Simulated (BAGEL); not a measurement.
# CH3F2Ga (SMILES F[CH](F)[GaH2]) at B3LYP/cc-pVDZ (density fitting with qzvpp-jkfit)

Aim: the energy change on altering one bond length of CH3F2Ga at B3LYP/cc-pVDZ (density fitting with qzvpp-jkfit), from 2 runs. 

The results are computed with BAGEL 1.2.2.

5 further runs of the same task are left out: 3 that didn't finish, 2 set aside as unsound or not needed.

### Step 1. The molecule

CH3F2Ga has 7 atoms, charge 0, and is taken as a singlet. SMILES: `F[CH](F)[GaH2]`. The shape comes from GFN2-xTB, which is rough for such elements, and wasn't checked as a minimum.

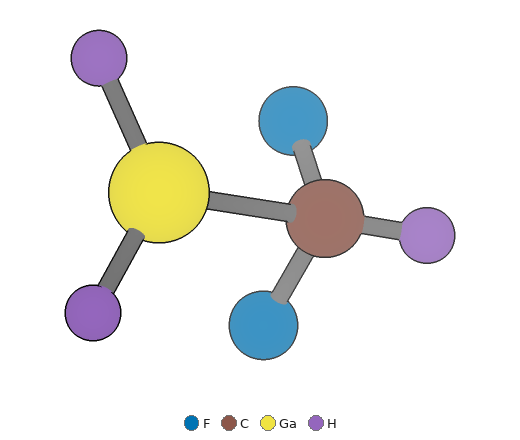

Viewed from a chosen angle; fluorine blue, carbon brown, gallium yellow, hydrogen purple.

### Step 2. A single-point energy at B3LYP/cc-pVDZ (density fitting with qzvpp-jkfit)

Input file calc.json:

```json
{ "bagel": [

{
  "title": "molecule",
  "basis": "cc-pvdz.json",
  "df_basis": "qzvpp-jkfit",
  "angstrom": "true",
  "geometry": [
    { "atom": "F", "xyz": [      -0.399310,      -0.881760,       1.161170 ] },
    { "atom": "C", "xyz": [       0.723530,      -0.215170,       0.604170 ] },
    { "atom": "F", "xyz": [       1.097520,      -1.072220,      -0.435170 ] },
    { "atom": "Ga", "xyz": [      -0.632520,       0.692860,      -0.606210 ] },
    { "atom": "H", "xyz": [       1.513520,      -0.262370,       1.360120 ] },
    { "atom": "H", "xyz": [      -1.963620,       1.179770,       0.046070 ] },
    { "atom": "H", "xyz": [      -0.339130,       0.558900,      -2.130150 ] }
  ]
},

{
  "title": "ks",
  "xc_func": "b3lyp"
},

{
  "title": "print",
  "file": "orbitals.molden",
  "orbitals": "true"
}

]}
```

The basis set cc-pVDZ is read from a file made from the Basis Set Exchange's data (not shown).

The run is started by

```bash
$ BAGEL_NUM_THREADS=1 BAGEL calc.json > calc.out
```

Standard output:

```text
* using 1 threads per process

  ===============================================================
  ===============================================================

  *** Geometry ***

  { "atom" : "F", "xyz" : [     -0.754587,     -1.666285,      2.194293 ] },
  { "atom" : "C", "xyz" : [      1.367274,     -0.406612,      1.141716 ] },
  { "atom" : "F", "xyz" : [      2.074012,     -2.026202,     -0.822352 ] },
  { "atom" : "Ga", "xyz" : [     -1.195290,      1.309316,     -1.145571 ] },
  { "atom" : "H", "xyz" : [      2.860138,     -0.495807,      2.570254 ] },
  { "atom" : "H", "xyz" : [     -3.710704,      2.229442,      0.087060 ] },
  { "atom" : "H", "xyz" : [     -0.640863,      1.056168,     -4.025400 ] },

  Number of auxiliary basis functions:      549

  Since a DF basis is specified, we compute 2- and 3-index integrals:
    o Being stored without compression. Storage requirement is 0.031 GB

  Number of basis functions:       84
  Number of electrons      :       58

    * METHOD: MOLECULE                             0.23

  *** Kohn-Sham DFT ***

    * Removing 11955 points whose weight is below 1.00e-10
    * Grid points: 92387

  === Nuclear Repulsion ===
   272.7317999723

       - DIIS with orbital gradients will be used.

  === KS iteration (b3lyp / cc-pvdz.json) ===
      0      -2142.78706209          0.10606875           0.50
      1      -2073.62803638          0.20909325           0.46
      2      -2116.14525034          0.11817143           0.37
      3      -2128.92196548          0.14554236           0.32
      4      -2155.08389382          0.07395925           0.34
      5      -2153.47459308          0.11423683           0.33
      6      -2164.23841636          0.01649215           0.34
      7      -2164.08318895          0.02407852           0.44
      8      -2164.40482084          0.00296136           0.48
      9      -2164.41056832          0.00136230           0.50
     10      -2164.41174750          0.00043068           0.46
     11      -2164.41189601          0.00006934           0.34
     12      -2164.41189983          0.00001085           0.35
     13      -2164.41189991          0.00000409           0.34
     14      -2164.41189991          0.00000315           0.34
     15      -2164.41189992          0.00000051           0.37
     16      -2164.41189992          0.00000014           0.35
     17      -2164.41189992          0.00000005           0.37
     18      -2164.41189992          0.00000002           0.37
     19      -2164.41189992          0.00000001           0.34
    * SCF iteration converged.

    * Permanent dipole moment:
           (   -0.243633,    -0.518536,    -0.137399) a.u.

    * METHOD: KS                                   8.27

    * METHOD: PRINT                                0.01

  ===============================================================
```

Run time: 8.7 s. Hardware: 1 thread of Intel Xeon 6975P-C (Granite Rapids), shared host; peak memory 0.42 GiB.

### Step 3. The distorted shape at the same level

Input file input.json:

```json
{ "bagel" : [

{
  "title" : "molecule",
  "basis" : "cc-pvdz.json",
  "df_basis" : "qzvpp-jkfit",
  "angstrom" : true,
  "geometry" : [
    { "atom" : "F", "xyz" : [      -0.960769,      -1.215078,       1.439689 ] },
    { "atom" : "C", "xyz" : [       0.723530,      -0.215170,       0.604170 ] },
    { "atom" : "F", "xyz" : [       1.097520,      -1.072220,      -0.435170 ] },
    { "atom" : "Ga", "xyz" : [      -0.632520,       0.692860,      -0.606210 ] },
    { "atom" : "H", "xyz" : [       1.513520,      -0.262370,       1.360120 ] },
    { "atom" : "H", "xyz" : [      -1.963620,       1.179770,       0.046070 ] },
    { "atom" : "H", "xyz" : [      -0.339130,       0.558900,      -2.130150 ] }
  ]
},

{ "title" : "ks", "xc_func" : "b3lyp" },

{ "title" : "print", "file" : "orbitals.molden", "orbitals" : true }

]}
```

The basis set cc-pVDZ is read from a file made from the Basis Set Exchange's data (not shown).

The run is started by

```bash
$ BAGEL_NUM_THREADS=1 BAGEL input.json > input.out
```

Standard output:

```text
* using 1 threads per process

  ===============================================================
  ===============================================================

  *** Geometry ***

  { "atom" : "F", "xyz" : [     -1.815590,     -2.296165,      2.720618 ] },
  { "atom" : "C", "xyz" : [      1.367274,     -0.406612,      1.141716 ] },
  { "atom" : "F", "xyz" : [      2.074012,     -2.026202,     -0.822352 ] },
  { "atom" : "Ga", "xyz" : [     -1.195290,      1.309316,     -1.145571 ] },
  { "atom" : "H", "xyz" : [      2.860138,     -0.495807,      2.570254 ] },
  { "atom" : "H", "xyz" : [     -3.710704,      2.229442,      0.087060 ] },
  { "atom" : "H", "xyz" : [     -0.640863,      1.056168,     -4.025400 ] },

  Number of auxiliary basis functions:      549

  Since a DF basis is specified, we compute 2- and 3-index integrals:
    o Being stored without compression. Storage requirement is 0.031 GB

  Number of basis functions:       84
  Number of electrons      :       58

    * METHOD: MOLECULE                             0.23

  *** Kohn-Sham DFT ***

    * Removing 11131 points whose weight is below 1.00e-10
    * Grid points: 93211

  === Nuclear Repulsion ===
   251.4475495284

       - DIIS with orbital gradients will be used.

  === KS iteration (b3lyp / cc-pvdz.json) ===
      0      -2140.19559081          0.09533719           0.38
      1      -2056.07313637          0.22166763           0.35
      2      -2119.03075285          0.10434563           0.49
      3      -2121.04680222          0.15938246           0.47
      4      -2157.04313156          0.08231022           0.46
      5      -2156.92154225          0.10551300           0.35
      6      -2161.12247195          0.05001173           0.34
      7      -2163.37619697          0.03544668           0.34
      8      -2152.87422640          0.06799150           0.48
      9      -2163.82022385          0.02243734           0.52
     10      -2164.24834332          0.00910659           0.47
     11      -2164.29383984          0.00744839           0.34
     12      -2164.29041922          0.00710809           0.36
     13      -2164.28988981          0.00718885           0.34
     14      -2164.31078105          0.00602621           0.34
     15      -2164.33417604          0.00154774           0.41
     16      -2164.33566670          0.00042931           0.49
     17      -2164.33580334          0.00008668           0.47
     18      -2164.33580877          0.00001967           0.44
     19      -2164.33580900          0.00000764           0.34
     20      -2164.33580904          0.00000165           0.35
     21      -2164.33580904          0.00000052           0.34
     22      -2164.33580904          0.00000022           0.35
     23      -2164.33580904          0.00000014           0.40
     24      -2164.33580904          0.00000004           0.47
     25      -2164.33580904          0.00000002           0.47
     26      -2164.33580904          0.00000002           0.42
     27      -2164.33580904          0.00000001           0.34
    * SCF iteration converged.

    * Permanent dipole moment:
           (   -1.048042,    -1.080485,     0.512746) a.u.

    * METHOD: KS                                  11.77

    * METHOD: PRINT                                0.01

  ===============================================================
```

It took 12 s on 1 thread of Intel Xeon 6975P-C (Granite Rapids), shared host; peak memory 0.42 GiB.

### Step 4. Outcome

At B3LYP/cc-pVDZ (density fitting with qzvpp-jkfit):

| quantity | value |
| --- | --- |
| first shape: total energy | -2164.41190 Eh |
| first shape: dipole moment | 1.50 D |
| first shape: HOMO energy | -7.44 eV |
| first shape: LUMO energy | -1.68 eV |
| first shape: HOMO–LUMO gap | 5.75 eV |
| distorted shape: total energy | -2164.33581 Eh |
| distorted shape: dipole moment | 4.04 D |
| distorted shape: HOMO energy | -8.01 eV |
| distorted shape: LUMO energy | -3.25 eV |
| distorted shape: HOMO–LUMO gap | 4.76 eV |
| energy change with the F1–C2 bond stretched from 1.420 to 2.130 Å | 2.071 eV |

In words: With the F1–C2 bond stretched from 1.420 to 2.130 Å the energy rises by 2.07 eV (48 kcal/mol). The first shape isn't relaxed at this level, so the change isn't measured from a minimum.
